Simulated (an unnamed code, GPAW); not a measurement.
# An Ir chain with an Al atom on top of one atom: relaxation, then transmission at several levels

How well does an Ir chain with an Al atom on top of one atom conduct once its atoms have relaxed, and how much do cheaper levels lose?

Program: GPAW 26.7.0 and the unnamed code. Level of theory: unnamed-code plane waves; relaxation of the junction with the lead ends held, in the first sound run; inputs show where later runs differ. Results are calculated unless marked as measured.

### 1. Set-up

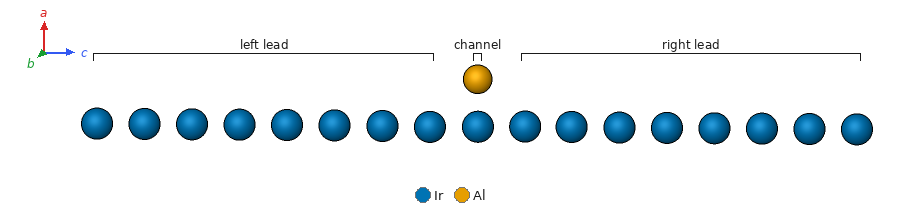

Start, viewed from the side, with the c axis across the page; iridium blue, aluminium orange.

The cell holds 18 atoms: 17 Ir and 1 Al. Its edges and angles: a = 9.000 Å, b = 9.000 Å, c = 39.100 Å, α = 90.0°, β = 90.0°, γ = 90.0°. Regions: left lead, 8 atoms (8 Ir); channel, 2 atoms (1 Ir and 1 Al); right lead, 8 atoms (8 Ir). Vacuum lies along a and b. The structure is stacked along c, and the current runs across the ab planes.

### 2. Relaxing the atoms

Transmission follows bond lengths closely, so the atoms between the held lead ends are relaxed first, from a slightly shaken start that lets symmetry break.

Contents of input.yaml:

```yaml
crystal:
  lattice:
    - [9.0, 0.0, 0.0]
    - [0.0, 9.0, 0.0]
    - [0.0, 0.0, 39.1]
  atoms:
    - { symbol: Ir, position: [0.5, 0.5, 0.0294117647] }
    - { symbol: Ir, position: [0.5, 0.5, 0.0882352941] }
    - { symbol: Ir, position: [0.5, 0.5, 0.1470588235] }
    - { symbol: Ir, position: [0.5, 0.5, 0.2058823529] }
    - { symbol: Ir, position: [0.5, 0.5, 0.2647058824] }
    - { symbol: Ir, position: [0.5, 0.5, 0.3235294118] }
    - { symbol: Ir, position: [0.4985588666, 0.4962330108, 0.3828699568] }
    - { symbol: Ir, position: [0.4963072847, 0.5067130519, 0.441885508] }
    - { symbol: Ir, position: [0.4988024569, 0.5019017191, 0.5012365134] }
    - { symbol: Al, position: [0.7535465647, 0.4969224511, 0.5008171921] }
    - { symbol: Ir, position: [0.5017258021, 0.4990681632, 0.5596615331] }
    - { symbol: Ir, position: [0.5016892477, 0.5035874695, 0.6172435557] }
    - { symbol: Ir, position: [0.5, 0.5, 0.6764705882] }
    - { symbol: Ir, position: [0.5, 0.5, 0.7352941176] }
    - { symbol: Ir, position: [0.5, 0.5, 0.7941176471] }
    - { symbol: Ir, position: [0.5, 0.5, 0.8529411765] }
    - { symbol: Ir, position: [0.5, 0.5, 0.9117647059] }
    - { symbol: Ir, position: [0.5, 0.5, 0.9705882353] }
kpoints:
  mp_grid: { grid: [1, 1, 2] }
hamiltonian:
  xc: pbe
scf:
  occupations: { method: fermi_dirac, width: 0.1 }
relax:
  f_tol: 0.03
  max_steps: 80
  constraints: [{ sites: [0, 1, 2, 3, 4, 5, 12, 13, 14, 15, 16, 17] }]
```

Launch:

```bash
$ dft run input.yaml --threads 4 --pin off --max-ram 8192MiB --backend cpu --events-out ev --progress --plain --runs-dir out
```

Numbers of over 12 decimals in the logs are rounded to 6 here.

The program printed:

```text
Engine: dft, x86_64-unknown-linux-gnu
Pseudopotentials: kind: paw
Pseudopotential: Ir, paw, valence charge 17, recommended cutoff 420 eV (normal), Ir.paw
Pseudopotential: Al, paw, valence charge 3, recommended cutoff 420 eV (normal), Al.paw
Functional definition: PBE
  parameter kappa = 0.804
  parameter beta = 0.066725
  exchange = pbe_x(kappa = kappa, mu = beta*pi^2/3)
  correlation = pbe_c(beta = beta)
Crystal: 18 atoms, lattice volume = 3167.100 Å³
Basis set: ecut = 420 eV, 61855 PW (Γ), exchange–correlation on 128×128×540 points (8 copies of the dense FFT grid, shifted against one another)
Bands: 176, of which v1, the nominal top of the filled ones, is band 146 counted from 1 (145 counted from 0)
Symmetry: 1 space group operations
Space group: P1 (ITA 1), of the structure as read, at distance tolerance 1.5e-4 Å
k-points: 2
Non-local potential: Ir, projectors of the file, l = 0: 3, l = 1: 2, l = 2: 2, l = 3: 1
Non-local potential: Al, projectors of the file, l = 0: 2, l = 1: 2, l = 2: 1
PAW form: soft (Blöchl's): semilocal exchange-correlation on the pseudo side does not see the compensation charge
PAW one-centre angular grid: Ir, 590 points (default); XC on 64 Gauss nodes
PAW one-centre angular grid: Al, 110 points (default); XC on 64 Gauss nodes
Initial density: superposition of atomic densities (neutral atoms: chi_scale 0, normalization atom), corrected by the library's trained network
Initial wavefunctions: pseudopotential atomic-orbital guess
Functional: x = pbe(κ = 0.804, μ = 0.219515), c = pbe(β = 0.066725)
SCF iter   1: F=—  HF=-203373.347987 eV  |F-HF|=—  |Δ(HF+E_count)|=         —  Δρ=8.33e-3  dr2=6.63e0  ethr=1.77e-3  ⟨swp⟩=6.5  Hψ=1355  notcnv=0  defer=2
preconditioner: auto → LDOS  [metal: Δε(μ)=0.010 eV  Ē_g=3.649 eV  σ=0.100 eV  W_gap=0.02  n_scr=330 (ndim 8)  ℏωp=8.2 eV  f_vac=0.742  D(μ)=56.22/eV (n_scr^D=322)  β→1.0]
SCF iter   2: F=—  HF=-203373.395803 eV  |F-HF|=—  |Δ(HF+E_count)|=   4.78e-2  Δρ=2.99e-3  dr2=2.43e-1  ethr=1.77e-3  ⟨swp⟩=2.0  Hψ=433  notcnv=0  defer=4
SCF iter   3: F=—  HF=-203373.382234 eV  |F-HF|=—  |Δ(HF+E_count)|=   1.36e-2  Δρ=1.65e-3  dr2=9.41e-2  ethr=8.33e-5  ⟨swp⟩=2.0  Hψ=633  notcnv=0  defer=4
SCF iter   4: F=—  HF=-203373.365781 eV  |F-HF|=—  |Δ(HF+E_count)|=   1.65e-2  Δρ=3.63e-4  dr2=6.25e-3  ethr=3.22e-5  ⟨swp⟩=1.5  Hψ=349  notcnv=0  defer=4
SCF iter   5: F=—  HF=-203373.366800 eV  |F-HF|=—  |Δ(HF+E_count)|=   1.02e-3  Δρ=1.78e-4  dr2=1.70e-3  ethr=2.14e-6  ⟨swp⟩=2.0  Hψ=484  notcnv=0  defer=4
SCF iter   6: F=—  HF=-203373.366831 eV  |F-HF|=—  |Δ(HF+E_count)|=   3.09e-5  Δρ=6.20e-5  dr2=2.82e-4  ethr=5.84e-7  ⟨swp⟩=1.5  Hψ=349  notcnv=0  defer=4
SCF iter   7: F=—  HF=-203373.366831 eV  |F-HF|=—  |Δ(HF+E_count)|=   3.73e-8  Δρ=3.32e-5  dr2=7.21e-5  ethr=9.66e-8  ⟨swp⟩=1.0  Hψ=348  notcnv=0  defer=4
SCF iter   8: F=-203373.366828 eV  HF=-203373.366838 eV  |F-HF|=1.04e-5  |Δ(HF+E_count)|=   7.18e-6  Δρ=1.45e-5  dr2=1.30e-5  ethr=7.71e-9  ⟨swp⟩=4.0  Hψ=1084  notcnv=0
SCF 1 converged in 8 iterations: F = -203373.366828 eV  dr2 = 1.30e-5
  greatest PAW one-centre occupation: 1.000 electrons in one spin orbital (limit 2), on the Ir atom at site 10 (counted from 0), in its partial waves of l = 1
relax step   1: F+E_penalty+E_count = -203373.36682790 eV  Δ(F+E_penalty+E_count) = +0.000e0 eV  max|allowed force component| = 1.111e0 eV/Å  Δτ_max = 0.0000 Å  (8 SCF iters, dr2 threshold 2.25e-5 eV, accepted)
Initial density: handed on by an earlier stage of this run
Initial wavefunctions: those handed on with the density
iter 1 solved again at ethr=2.54e-4 eV; its pass at ethr=3.10e-3 eV (dr2=7.40e-1 eV) is discarded
SCF iter   1: F=—  HF=-203373.734661 eV  |F-HF|=—  |Δ(HF+E_count)|=         —  Δρ=4.09e-3  dr2=8.59e-1  ethr=2.54e-4  ⟨swp⟩=1.0  Hψ=1287  notcnv=0  defer=2
eigensolver tolerance schedule calibrated: the retry pair's looser diagonalisation under-reported the residual by θ = 0.14 (0.13/decade); ethr = c·dr2/N_el runs at the constant in force after the calibration composes with the one it found (an armed cap, an earlier calibration), c = 6.2e-2
preconditioner: auto → LDOS  [metal: Δε(μ)=0.010 eV  Ē_g=3.620 eV  σ=0.100 eV  W_gap=0.03  n_scr=330 (ndim 8)  ℏωp=8.2 eV  f_vac=0.754  D(μ)=56.79/eV (n_scr^D=330)  β→1.0]
SCF iter   2: F=—  HF=-203373.680612 eV  |F-HF|=—  |Δ(HF+E_count)|=   5.40e-2  Δρ=1.80e-3  dr2=1.07e-1  ethr=1.82e-4  ⟨swp⟩=2.0  Hψ=659  notcnv=0  defer=2
SCF iter   3: F=—  HF=-203373.664519 eV  |F-HF|=—  |Δ(HF+E_count)|=   1.61e-2  Δρ=8.73e-4  dr2=4.22e-2  ethr=2.28e-5  ⟨swp⟩=2.0  Hψ=638  notcnv=0  defer=4
SCF iter   4: F=—  HF=-203373.659982 eV  |F-HF|=—  |Δ(HF+E_count)|=   4.54e-3  Δρ=3.02e-4  dr2=4.94e-3  ethr=8.96e-6  ⟨swp⟩=2.0  Hψ=533  notcnv=0  defer=3
SCF iter   5: F=—  HF=-203373.659560 eV  |F-HF|=—  |Δ(HF+E_count)|=   4.23e-4  Δρ=1.05e-4  dr2=7.27e-4  ethr=1.05e-6  ⟨swp⟩=2.0  Hψ=531  notcnv=0  defer=3
SCF iter   6: F=—  HF=-203373.659567 eV  |F-HF|=—  |Δ(HF+E_count)|=   7.05e-6  Δρ=4.49e-5  dr2=1.54e-4  ethr=1.54e-7  ⟨swp⟩=2.0  Hψ=493  notcnv=0  defer=3
SCF iter   7: F=-203373.659549 eV  HF=-203373.659572 eV  |F-HF|=2.33e-5  |Δ(HF+E_count)|=   5.41e-6  Δρ=1.95e-5  dr2=2.69e-5  ethr=1.64e-8  ⟨swp⟩=3.0  Hψ=1186  notcnv=0
SCF 2 converged in 7 iterations: F = -203373.659549 eV  dr2 = 2.69e-5
  greatest PAW one-centre occupation: 1.000 electrons in one spin orbital (limit 2), on the Ir atom at site 5 (counted from 0), in its partial waves of l = 1
relax step   2: F+E_penalty+E_count = -203373.65954890 eV  Δ(F+E_penalty+E_count) = -2.927e-1 eV  max|allowed force component| = 8.951e-1 eV/Å  Δτ_max = 0.1981 Å  (7 SCF iters, dr2 threshold 7.72e-5 eV, accepted)
iter 1 solved again at ethr=6.98e-5 eV; its pass at ethr=3.10e-3 eV (dr2=2.04e-1 eV) is discarded
SCF iter   1: F=—  HF=-203374.003205 eV  |F-HF|=—  |Δ(HF+E_count)|=         —  Δρ=3.51e-3  dr2=3.52e-1  ethr=6.98e-5  ⟨swp⟩=2.5  Hψ=1128  notcnv=0  defer=4
eigensolver tolerance schedule calibrated: the retry pair's looser diagonalisation under-reported the residual by θ = 0.42 (0.26/decade); ethr = c·dr2/N_el runs at the constant in force after the calibration composes with the one it found (an armed cap, an earlier calibration), c = 1.5e-2
preconditioner: auto → LDOS  [metal: Δε(μ)=0.041 eV  Ē_g=3.631 eV  σ=0.100 eV  W_gap=0.10  n_scr=330 (ndim 8)  ℏωp=8.2 eV  f_vac=0.754  D(μ)=54.17/eV (n_scr^D=320)  β→1.0]
SCF iter   2: F=—  HF=-203373.975233 eV  |F-HF|=—  |Δ(HF+E_count)|=   2.80e-2  Δρ=1.36e-3  dr2=6.14e-2  ethr=1.85e-5  ⟨swp⟩=2.0  Hψ=671  notcnv=0  defer=4
[...]
SCF iter   7: F=-203373.966343 eV  HF=-203373.966352 eV  |F-HF|=9.62e-6  |Δ(HF+E_count)|=   2.87e-6  Δρ=1.49e-5  dr2=1.37e-5  ethr=2.63e-9  ⟨swp⟩=4.0  Hψ=1036  notcnv=0
SCF 3 converged in 7 iterations: F = -203373.966343 eV  dr2 = 1.37e-5
relax step   3: F+E_penalty+E_count = -203373.96634256 eV  Δ(F+E_penalty+E_count) = -3.068e-1 eV  max|allowed force component| = 7.113e-1 eV/Å  Δτ_max = 0.2000 Å  (7 SCF iters, dr2 threshold 5.01e-5 eV, accepted)
[... from here on, the SCF cycles and remarks between the steps are left out ...]
relax step   4: F+E_penalty+E_count = -203374.44203404 eV  Δ(F+E_penalty+E_count) = -4.757e-1 eV  max|allowed force component| = 1.210e0 eV/Å  Δτ_max = 0.1909 Å  (7 SCF iters, dr2 threshold 1.00e-4 eV, accepted)
relax step   5: F+E_penalty+E_count = -203374.75645895 eV  Δ(F+E_penalty+E_count) = -3.144e-1 eV  max|allowed force component| = 6.572e-1 eV/Å  Δτ_max = 0.1949 Å  (7 SCF iters, dr2 threshold 1.00e-4 eV, accepted)
relax step   6: F+E_penalty+E_count = -203374.83332704 eV  Δ(F+E_penalty+E_count) = -7.687e-2 eV  max|allowed force component| = 1.724e-1 eV/Å  Δτ_max = 0.1910 Å  (7 SCF iters, dr2 threshold 1.00e-4 eV, accepted)
relax step   7: F+E_penalty+E_count = -203374.86392335 eV  Δ(F+E_penalty+E_count) = -3.060e-2 eV  max|allowed force component| = 6.417e-2 eV/Å  Δτ_max = 0.2000 Å  (9 SCF iters, dr2 threshold 2.04e-6 eV, accepted)
relax step   8: F+E_penalty+E_count = -203374.88447861 eV  Δ(F+E_penalty+E_count) = -2.056e-2 eV  max|allowed force component| = 8.676e-2 eV/Å  Δτ_max = 0.2000 Å  (10 SCF iters, accepted)
relax step   9: F+E_penalty+E_count = -203374.90560846 eV  Δ(F+E_penalty+E_count) = -2.113e-2 eV  max|allowed force component| = 8.334e-2 eV/Å  Δτ_max = 0.1951 Å  (9 SCF iters, dr2 threshold 1.04e-6 eV, accepted)
relax step  10: F+E_penalty+E_count = -203374.92239958 eV  Δ(F+E_penalty+E_count) = -1.679e-2 eV  max|allowed force component| = 1.219e-1 eV/Å  Δτ_max = 0.1962 Å  (7 SCF iters, dr2 threshold 6.41e-6 eV, accepted)
relax step  11: F+E_penalty+E_count = -203374.93587610 eV  Δ(F+E_penalty+E_count) = -1.348e-2 eV  max|allowed force component| = 8.103e-2 eV/Å  Δτ_max = 0.1999 Å  (7 SCF iters, dr2 threshold 1.37e-5 eV, accepted)
relax step  12: F+E_penalty+E_count = -203374.94411384 eV  Δ(F+E_penalty+E_count) = -8.238e-3 eV  max|allowed force component| = 5.223e-2 eV/Å  Δτ_max = 0.1083 Å  (7 SCF iters, dr2 threshold 2.90e-6 eV, accepted)
relax step  13: F+E_penalty+E_count = -203374.95537675 eV  Δ(F+E_penalty+E_count) = -1.126e-2 eV  max|allowed force component| = 1.252e-1 eV/Å  Δτ_max = 0.0970 Å  (8 SCF iters, dr2 threshold 1.13e-6 eV, accepted)
relax step  14: F+E_penalty+E_count = -203374.93345776 eV  Δ(F+E_penalty+E_count) = +2.192e-2 eV  max|allowed force component| = 3.501e-1 eV/Å  Δτ_max = 0.1936 Å  (8 SCF iters, dr2 threshold 6.51e-6 eV, rejected (line search))
relax step  15: F+E_penalty+E_count = -203374.96756135 eV  Δ(F+E_penalty+E_count) = -1.218e-2 eV  max|allowed force component| = 1.015e-1 eV/Å  Δτ_max = 0.0968 Å  (10 SCF iters, accepted)
relax step  16: F+E_penalty+E_count = -203374.97395598 eV  Δ(F+E_penalty+E_count) = -6.395e-3 eV  max|allowed force component| = 6.608e-2 eV/Å  Δτ_max = 0.0956 Å  (7 SCF iters, dr2 threshold 6.76e-6 eV, accepted)
relax step  17: F+E_penalty+E_count = -203374.97646147 eV  Δ(F+E_penalty+E_count) = -2.505e-3 eV  max|allowed force component| = 4.647e-2 eV/Å  Δτ_max = 0.0801 Å  (7 SCF iters, dr2 threshold 1.85e-6 eV, accepted)
relax step  18: F+E_penalty+E_count = -203374.97650686 eV  Δ(F+E_penalty+E_count) = -4.540e-5 eV  max|allowed force component| = 2.885e-2 eV/Å  Δτ_max = 0.0545 Å  (7 SCF iters, dr2 threshold 9.16e-7 eV, accepted)
iter 1 solved again at ethr=7.17e-11 eV; its pass at ethr=3.10e-3 eV (dr2=2.09e-7 eV) is discarded
SCF iter   1: F=—  HF=-203374.976557 eV  |F-HF|=—  |Δ(HF+E_count)|=         —  Δρ=2.02e-6  dr2=2.11e-7  ethr=7.17e-11  ⟨swp⟩=2.0  Hψ=1004  notcnv=0  defer=2
preconditioner: auto → LDOS  [metal: Δε(μ)=0.028 eV  Ē_g=3.494 eV  σ=0.100 eV  W_gap=0.07  n_scr=330 (ndim 8)  ℏωp=8.2 eV  f_vac=0.754  D(μ)=53.37/eV (n_scr^D=288)  β→1.0]
SCF iter   2: F=—  HF=-203374.976507 eV  |F-HF|=—  |Δ(HF+E_count)|=   5.04e-5  Δρ=1.72e-6  dr2=1.45e-7  ethr=7.17e-11  ⟨swp⟩=3.5  Hψ=641  notcnv=0  defer=2
SCF iter   3: F=-203374.976507 eV  HF=-203374.976507 eV  |F-HF|=2.99e-8  |Δ(HF+E_count)|=   1.97e-8  Δρ=8.25e-7  dr2=4.13e-8  ethr=3.42e-11  ⟨swp⟩=4.0  Hψ=1084  notcnv=0
SCF 19 converged in 3 iterations: F = -203374.976507 eV  dr2 = 4.13e-8
relax step  19: F+E_penalty+E_count = -203374.97650700 eV  Δ(F+E_penalty+E_count) = -1.333e-7 eV  max|allowed force component| = 2.887e-2 eV/Å  Δτ_max = 0.0000 Å  (3 SCF iters, accepted)
SCF converged after 3 iterations
Free energy (F): -203374.976507 eV
Harris-Foulkes:  -203374.976507 eV  (|F-HF|=2.99e-8)
Internal energy: -203373.292324 eV  (E = F + TS)
E sigma→0 (E₀):  -203374.134415 eV
Entropy (-TS):   -1.684183 eV (-93.566 meV/atom)
Fermi energy:    -3.250681 eV
--- Per-component energies (eV) ---
  E_band       = -9284.030773
  E_kinetic    = 10538.066865
  E_local      = -90131.718822  (includes V_loc(G=0)·N_el)
  E_nonlocal   = 1311.149405
  E_hartree    = 38993.032272
  E_xc         = -4514.068662
  E_vxc        = -5016.512150  (∫ρ·V_xc dr)
  E_paw        = -157281.435562  (= ΣΔE_a)
  E_vpaw       = -3971.081205  (= ΣTr[D̂ρ^β])
  E_aug_tail   = 0.001105  (compensation charges beyond the density's cutoff)
  E_ewald      = -2288.318926
  E_smearing   = -1.684183  (= −TS)
  E_closure    = 0.000000  (closes the sum)
  Σ components = -203374.976507   (vs F -203374.976507, Δ=0.00e0)
--- Forces (eV/Å), atoms counted from 1 ---
  atom   1  Ir    -0.00542330    -0.00844049     0.04810062
  atom   2  Ir    -0.00422005     0.00007767     0.00019391
  atom   3  Ir     0.01360646     0.01234000    -0.14342469
  atom   4  Ir    -0.01122009     0.00495919     0.17430463
  atom   5  Ir    -0.15654279    -0.11826547     0.41217140
  atom   6  Ir     0.17627948     0.10600212     1.37351567
  atom   7  Ir    -0.00369858     0.00042635     0.00103008
  atom   8  Ir    -0.02886889    -0.00891502    -0.00513742
  atom   9  Ir     0.02882641     0.02798478    -0.00145862
  atom  10  Al     0.00196525    -0.01038368     0.00052397
  atom  11  Ir    -0.01071499     0.00122326    -0.00167143
  atom  12  Ir    -0.01095861    -0.00178328     0.00447515
  atom  13  Ir     0.17406537     0.10637308    -1.37067293
  atom  14  Ir    -0.15599080    -0.12013266    -0.41044446
  atom  15  Ir    -0.01109346     0.00503019    -0.17753263
  atom  16  Ir     0.01349412     0.01230791     0.14339916
  atom  17  Ir    -0.00392006    -0.00009857     0.00181676
  atom  18  Ir    -0.00555402    -0.00866757    -0.04918663
  max |Σ_I F_I| component: 3.78e-5 eV/Å
--- Relaxed structure (19 steps of the walk, 18 accepted, 0 SCFs on fresh bases) ---
  F+E_penalty+E_count = -203374.97650700 eV   max|allowed force component| = 2.887e-2 eV/Å
  atoms:
    - { symbol: Ir, position: [0.5, 0.5, 0.029412] }
    - { symbol: Ir, position: [0.5, 0.5, 0.088235] }
    - { symbol: Ir, position: [0.5, 0.5, 0.147059] }
    - { symbol: Ir, position: [0.5, 0.5, 0.2058823529] }
    - { symbol: Ir, position: [0.5, 0.5, 0.2647058824] }
    - { symbol: Ir, position: [0.5, 0.5, 0.323529] }
    - { symbol: Ir, position: [0.445108, 0.459724, 0.383683] }
    - { symbol: Ir, position: [0.502334, 0.508276, 0.443213] }
    - { symbol: Ir, position: [0.388524, 0.484651, 0.499969] }
    - { symbol: Al, position: [0.645292, 0.442677, 0.500051] }
    - { symbol: Ir, position: [0.501647, 0.507742, 0.556808] }
    - { symbol: Ir, position: [0.445111, 0.459002, 0.616335] }
    - { symbol: Ir, position: [0.5, 0.5, 0.676471] }
    - { symbol: Ir, position: [0.5, 0.5, 0.735294] }
    - { symbol: Ir, position: [0.5, 0.5, 0.794118] }
    - { symbol: Ir, position: [0.5, 0.5, 0.852941] }
    - { symbol: Ir, position: [0.5, 0.5, 0.911765] }
    - { symbol: Ir, position: [0.5, 0.5, 0.970588] }
```

It took 3.8 min on 4 threads of Intel Xeon Platinum 8259CL at 2.50GHz (Skylake/Cascade Lake), shared host; peak memory 4.8 GiB.

The steps of the relaxation:

| step | energy less that of the first step (eV) | largest force component (eV/Å) |
| --- | --- | --- |
| 1 | 0.0000 | 1.1114 |
| 2 | -0.2927 | 0.8951 |
| 3 | -0.5995 | 0.7113 |
| 4 | -1.0752 | 1.2097 |
| 5 | -1.3896 | 0.6572 |
| 6 | -1.4665 | 0.1724 |
| 7 | -1.4971 | 0.0642 |
| 8 | -1.5177 | 0.0868 |
| 9 | -1.5388 | 0.0833 |
| 10 | -1.5556 | 0.1219 |
| 11 | -1.5690 | 0.0810 |
| 12 | -1.5773 | 0.0522 |
| 13 | -1.5885 | 0.1252 |
| 14 | -1.5666 | 0.3501 |
| 15 | -1.6007 | 0.1015 |
| 16 | -1.6071 | 0.0661 |
| 17 | -1.6096 | 0.0465 |
| 18 | -1.6097 | 0.0288 |
| 19 | -1.6097 | 0.0289 |

Relaxation step 14 was tried and not accepted.

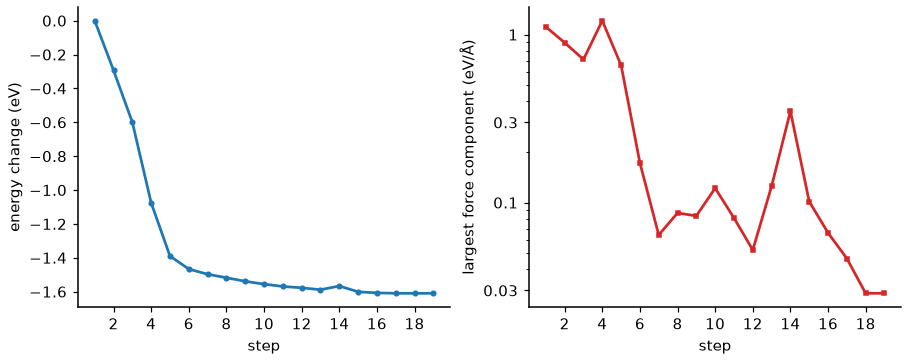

Energy and largest force along the relaxation.

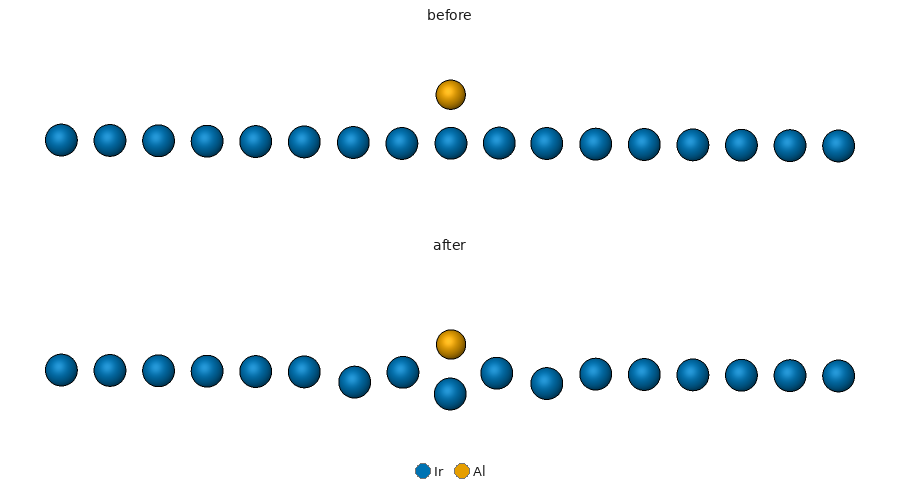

The structure before and after the relaxation, drawn at the same scale.

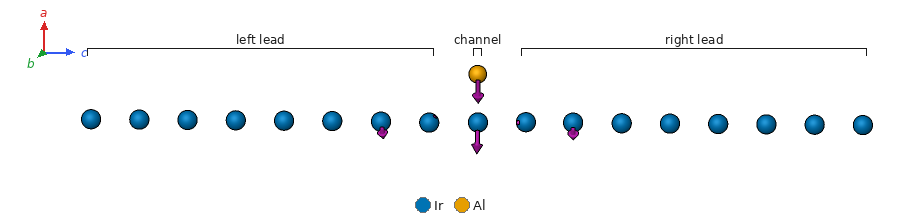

Displacements in the relaxation, exaggerated; the longest in the cell stands for 1.09 Å.

The atoms that moved most (Å):

| atom | dx | dy | dz | length |
| --- | --- | --- | --- | --- |
| Al10 | -0.974 | -0.488 | -0.030 | 1.090 |
| Ir9 | -0.993 | -0.155 | -0.050 | 1.006 |
| Ir12 | -0.509 | -0.401 | -0.036 | 0.649 |
| Ir7 | -0.481 | -0.329 | 0.032 | 0.583 |
| Ir11 | -0.001 | 0.078 | -0.112 | 0.136 |
| Ir8 | 0.054 | 0.014 | 0.052 | 0.076 |

Final coordinates:

```cif
data_structure
_symmetry_space_group_name_H-M 'P 1'
_symmetry_Int_Tables_number 1
_cell_length_a 9.0000
_cell_length_b 9.0000
_cell_length_c 39.1000
_cell_angle_alpha 90.000
_cell_angle_beta 90.000
_cell_angle_gamma 90.000
_cell_volume 3167.10
loop_
_atom_site_label
_atom_site_type_symbol
_atom_site_fract_x
_atom_site_fract_y
_atom_site_fract_z
_atom_site_occupancy
Ir1 Ir 0.50000 0.50000 0.02941 1
Ir2 Ir 0.50000 0.50000 0.08824 1
Ir3 Ir 0.50000 0.50000 0.14706 1
Ir4 Ir 0.50000 0.50000 0.20588 1
Ir5 Ir 0.50000 0.50000 0.26471 1
Ir6 Ir 0.50000 0.50000 0.32353 1
Ir7 Ir 0.44511 0.45972 0.38368 1
Ir8 Ir 0.50233 0.50828 0.44321 1
Ir9 Ir 0.38852 0.48465 0.49997 1
Al10 Al 0.64529 0.44268 0.50005 1
Ir11 Ir 0.50165 0.50774 0.55681 1
Ir12 Ir 0.44511 0.45900 0.61634 1
Ir13 Ir 0.50000 0.50000 0.67647 1
Ir14 Ir 0.50000 0.50000 0.73529 1
Ir15 Ir 0.50000 0.50000 0.79412 1
Ir16 Ir 0.50000 0.50000 0.85294 1
Ir17 Ir 0.50000 0.50000 0.91176 1
Ir18 Ir 0.50000 0.50000 0.97059 1
```

This step gave:

```
free energy         : -203374.9765 eV
smearing term TS    : 1.684 eV
symmetry operations : 1
```

The relaxation lowered the energy of the cell by 1.61 eV.

(Part 1 of 4 ends here.)

[Logs are printed without paths, hosts, clocks, repeated set-up lines and the standing remarks that a program may print on its own settings, such as how far it seeks lower states.]

[Hosts, paths, dates, database ids (printed as entryN), source tags and the programs' standing remarks are cut or masked in the printed files.]
